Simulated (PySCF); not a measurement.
# C$_{2}$H$_{6}$Se, SMILES `C[Se]C`: electronic structure

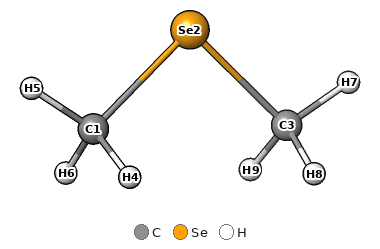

The molecule, with its atoms numbered as below. No frequency check shows the geometry to be a minimum.

Cartesian coordinates (Å):

```
C1       1.4610    0.8211    0.0004
Se2     -0.0000   -0.4744    0.0000
C3      -1.4610    0.8211   -0.0004
H4       1.3933    1.4366    0.8944
H5       2.3941    0.2653   -0.0019
H6       1.3939    1.4365   -0.8936
H7      -2.3941    0.2653    0.0019
H8      -1.3938    1.4366    0.8936
H9      -1.3933    1.4366   -0.8944
```

Part 1: Bonding charge

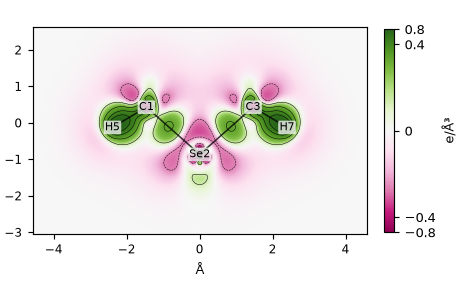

Deformation density (molecule less spherical, spin-averaged free atoms) in the plane of C1, Se2, C3, H5 and H7; colour scale in e/Å³, logarithmic beyond ±0.1; green: gain, pink: loss.

Level of theory: TPSSh/cc-pVTZ (PySCF), at a geometry from GFN2-xTB.

**How much density has each bond in this plane gained at its critical point, relative to the free atoms?**

C3–H7 and C1–H5: +0.75 e/Å³ at the bond critical point (bond length 1.09 Å, Mayer order 1.0). C1–Se2 and Se2–C3: +0.19 e/Å³ at the bond critical point (bond length 1.95 Å, Mayer order 1.0). In all, 1.9 electrons gather in the regions of gain relative to the promolecule.

Part 2: Local ionisation energy

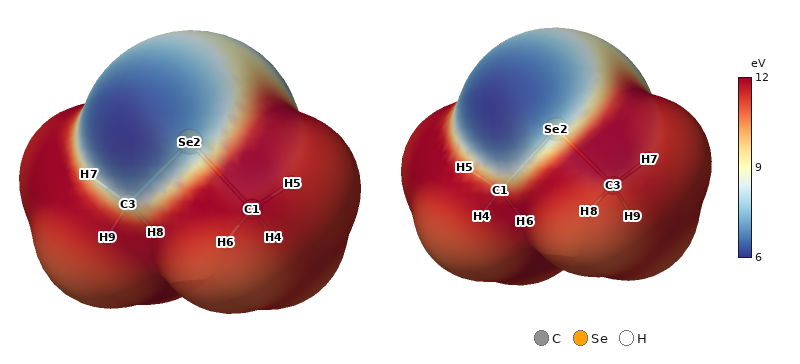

Average local ionisation energy on the surface of electron density 0.001 a.u. (back view left, front view right).

**Where are the most loosely bound electrons on this surface?**

The lowest value is 6.1 eV, 2.4 Å from Se2, and at like points elsewhere. Further minima include 10.7 eV, 1.4 Å from H6, and at like points elsewhere. For comparison, the highest occupied orbital lies at −5.4 eV.

Part 3: Excited states

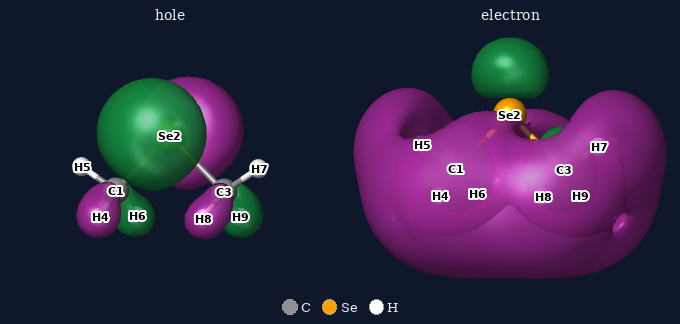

Leading natural transition orbital pair of S₂ (TDA singlet states); the surfaces enclose about 78 % of each orbital's density.

Level of theory: PBE0/6-311G** (PySCF), at a geometry from GFN2-xTB. Without diffuse functions Rydberg states are missing, so the states' numbers hold for this basis only.

**Give its energy and the atoms that hole and electron lie on.**

6.11 eV (203 nm), f = 0.001 (very weak), partly diffuse acceptor orbital, which a basis without diffuse functions describes poorly; the leading pair carries 100 %; hole on Se2 (81 %), electron on Se2 (14 %), C1 and C3 (13 % each) and H4, H6, H8 and H9 (12 % each) (atom shares of so diffuse an orbital are rough); their centroids lie 1.5 Å apart. In canonical orbitals it is mainly HOMO → LUMO+1 (99 %). The HOMO–LUMO gap is 6.52 eV.

Part 4: Removing or adding an electron

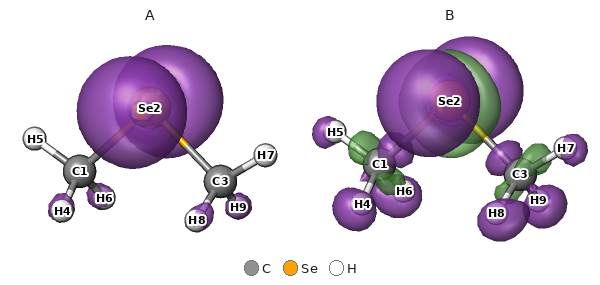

The Fukui function f⁻ from two separate SCF calculations and the density of the HOMO, at ±0.03 e/Å³ (purple positive, green negative).

Computed with PySCF, PBE/def2-SVPD, geometry: GFN2-xTB.

**Which panel is which, and how good is the frozen-orbital picture?**

B is f⁻ (it has negative regions), A the HOMO density. The HOMO lies on Se2 (82 %); f⁻ (Hirshfeld-condensed) is largest on Se2 (0.58); the vertical ionisation energy is 8.21 eV. Relaxation shifts 24 % of the electron between atoms. The orbital energy is −4.86 eV.

Part 5: Localised orbitals

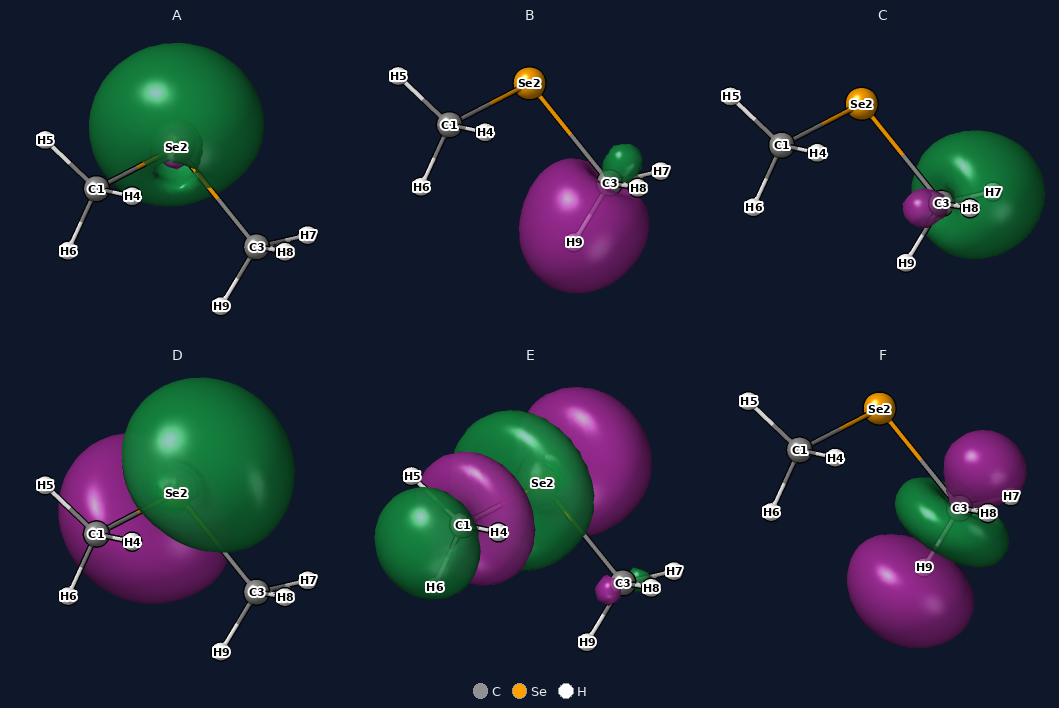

Intrinsic bond orbitals (IBO), occupied and valence-virtual; each surface holds about 85 % of the orbital's density. Energies are diagonal elements of the Fock matrix.

Level of theory: B3LYP/cc-pVTZ (PySCF), at a geometry from GFN2-xTB.

**Identify each orbital.**

By panel:
- A: lone pair on Se2 (s-type) (Se2 100 %; −13.9 eV)
- B: σ bond C3–H9 (C3 58 %, H9 42 %; −13.6 eV)
- C: σ bond C3–H7 (C3 58 %, H7 42 %; −13.6 eV)
- D: lone pair on Se2 (p-type) (Se2 98 %; −6.2 eV)
- E: σ* orbital Se2–C1 (Se2 52 %, C1 47 %; 2.7 eV)
- F: σ* orbital H9–C3 (H9 57 %, C3 42 %; 8.9 eV)

The PySCF runs shown took 32 s, 91 s, 5.4 min and 19 s on 1 thread of Intel(R) Xeon(R) Platinum 8259CL CPU @ 2.50GHz (Skylake/Cascade Lake), on a shared host.
